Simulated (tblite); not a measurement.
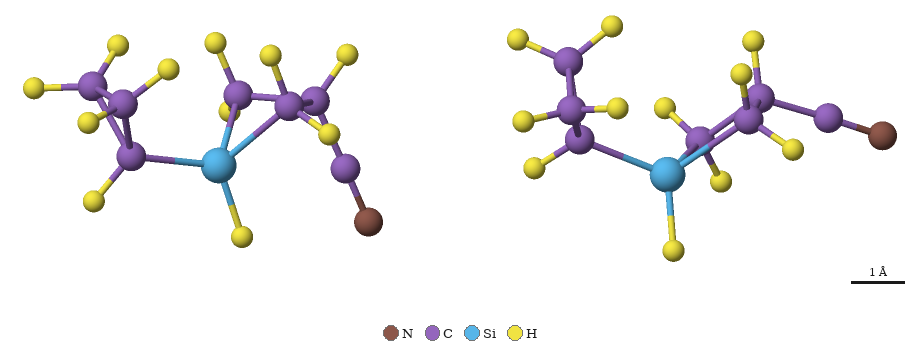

Two geometries of C$_{7}$H$_{11}$NSi, drawn at one scale. One is the start of a relaxation, the other its converged end. Style: ball-and-stick. Shown from a free direction.

All numbers below come from tblite 0.8.0, GFN2-xTB geometry optimisation, gas phase. 

Which one is relaxed?

Answer. The right one is the relaxed one. The atom that moves furthest after the best rigid fit is the N atom (1.94 Å). By element the largest moves are N 1.94 Å, H 1.71 Å, C 1.06 Å, Si 0.29 Å. Near-neighbour distances that change, for instance: C–Si 2.694 → 3.561 Å, C–Si 1.855 → 1.916 Å, C–C 1.506 → 1.551 Å, C–H 1.116 → 1.080 Å. Among the angles between lasting bonds that change: C–C–C 88.4° → 100.6°, C–Si–C 69.4° → 77.0°, H–C–H 114.7° → 107.2°. Among other motions, torsion angles change about C–C by about 50°, C–C by about 45°, C–Si by about 40°. Over 194 geometry steps the energy falls by 126.6 kJ/mol. Cost: 1.7 s on 1 thread of Arm Neoverse V1, with other jobs on the host.
